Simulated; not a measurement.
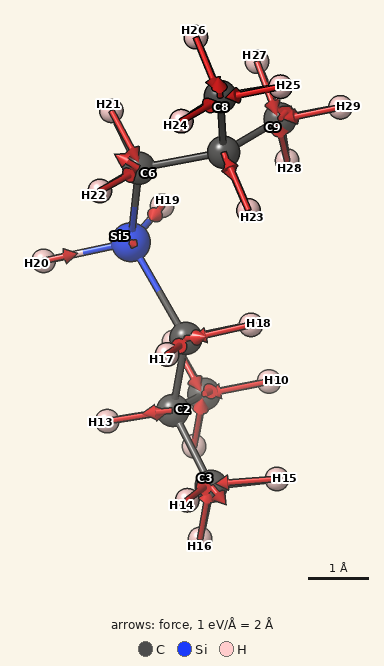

Starting geometry of C8H20Si with the computed forces as red arrows. Style: ball-and-stick. Shown from a free direction.

The start comes from PBE-D4/def2-SVP.

All numbers below come from an electronic-structure code, RKS PBE0-D4/def2-TZVP.

Input file:
```yaml
crystal:
  periodic: [false, false, false]
  atoms:
    - {symbol: C, position_ang: [-0.091054, 2.069417, -2.572689]}
    - {symbol: C, position_ang: [-1.242514, 1.197453, -2.053336]}
    - {symbol: C, position_ang: [-1.855596, 0.369152, -3.191240]}
    - {symbol: C, position_ang: [-0.797839, 0.289443, -0.886683]}
    - {symbol: Si, position_ang: [-0.232269, 1.147122, 0.714545]}
    - {symbol: C, position_ang: [-0.050013, -0.127450, 2.116256]}
    - {symbol: C, position_ang: [0.782907, -1.389732, 1.803103]}
    - {symbol: C, position_ang: [0.754856, -2.370764, 2.982817]}
    - {symbol: C, position_ang: [2.225957, -1.046421, 1.410727]}
    - {symbol: H, position_ang: [0.742506, 1.437012, -2.948847]}
    - {symbol: H, position_ang: [-0.423450, 2.717249, -3.409589]}
    - {symbol: H, position_ang: [0.323702, 2.727941, -1.782412]}
    - {symbol: H, position_ang: [-2.035811, 1.879345, -1.667521]}
    - {symbol: H, position_ang: [-2.717047, -0.234356, -2.837368]}
    - {symbol: H, position_ang: [-1.106185, -0.334230, -3.614769]}
    - {symbol: H, position_ang: [-2.212740, 1.016486, -4.019233]}
    - {symbol: H, position_ang: [-1.637088, -0.382752, -0.596187]}
    - {symbol: H, position_ang: [0.017554, -0.388137, -1.230816]}
    - {symbol: H, position_ang: [1.060786, 1.896454, 0.507195]}
    - {symbol: H, position_ang: [-1.268357, 2.169113, 1.120561]}
    - {symbol: H, position_ang: [0.377879, 0.394314, 3.003030]}
    - {symbol: H, position_ang: [-1.079839, -0.425438, 2.415542]}
    - {symbol: H, position_ang: [0.309369, -1.900869, 0.932915]}
    - {symbol: H, position_ang: [-0.283396, -2.655302, 3.249658]}
    - {symbol: H, position_ang: [1.313444, -3.301945, 2.752840]}
    - {symbol: H, position_ang: [1.218272, -1.915719, 3.884117]}
    - {symbol: H, position_ang: [2.739475, -0.501099, 2.231633]}
    - {symbol: H, position_ang: [2.272315, -0.401959, 0.508431]}
    - {symbol: H, position_ang: [2.814279, -1.962227, 1.197820]}
basis:
  gaussian: {orbitals: def2-TZVP}
hamiltonian: {xc: pbe0, dispersion: d4}
relax: {f_tol: 0.005, max_steps: 150}
```

Command:
```bash
dft run in.yaml --threads 4 --pin off --events-out ev --progress --plain --max-ram 41984MiB --backend cuda --devices 0, --max-vram 37GiB
```

Question: What follows when this structure is relaxed?

Answer: It isn't relaxed: the largest force vector, on H atoms, is 0.54 eV/Å. The final displacements have little in common with the starting forces (cosine between the two patterns 0.27). H20 moves most after the best rigid fit: 0.11 Å. By element the largest moves are H 0.11 Å, C 0.07 Å, Si 0.07 Å. Near-neighbour distances that change, for instance: C4–Si5 1.902 → 1.881 Å, Si5–H19 1.509 → 1.491 Å, C1–H10 1.112 → 1.095 Å, C1–H11 1.109 → 1.093 Å. The energy falls by 10.9 kJ/mol in 10 geometry steps. Largest force component: 0.48 eV/Å at the start, 0.0026 eV/Å at the end. The forces were under the threshold at step 4 (counted from 0), but the run went on from there.

Time and hardware: the PBE0-D4/def2-TZVP relaxation behind this (29 atoms in its input) took 29 s of wall time on one NVIDIA H100 GPU, with 4 threads (processor not recorded). The GPU was shared, and the program was a development build.
